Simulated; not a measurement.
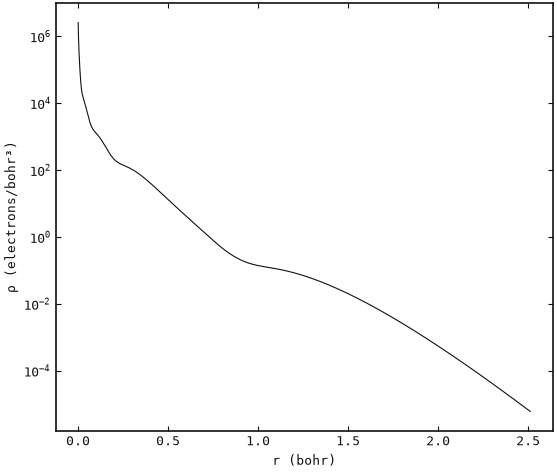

The U²⁹⁺ ion in the configuration [Kr] 4d10 4f14 5s2 6p1 (high spin). Theory: scalar-relativistic Kohn-Sham, PBE, spin-polarised, spherical densities, finite nucleus (computed with the in-house radial solver).

The plot shows the electron density ρ(r) on a logarithmic scale.

> Describe it and give its main numbers.

The density falls from 2.6×10⁶ electrons/bohr³ at the inner end (r = 0.00055 bohr) to 0.001 at r = 1.93 bohr, a common measure of the size of an atom or ion. The highest occupied orbital, 6p up (⟨r⟩ = 1.10 bohr, −544.1 eV), is also the most diffuse and sets the fall-off far out: over the last part drawn ln ρ falls by 8.8 per bohr, against 2√(−2ε) = 13 for the pure exponential. The steps in the slope mark the shells; the radial density has its minima at 0.017, 0.076 and 0.21 bohr.

The run behind this took 0.26 s of wall time on one thread (processor not recorded).
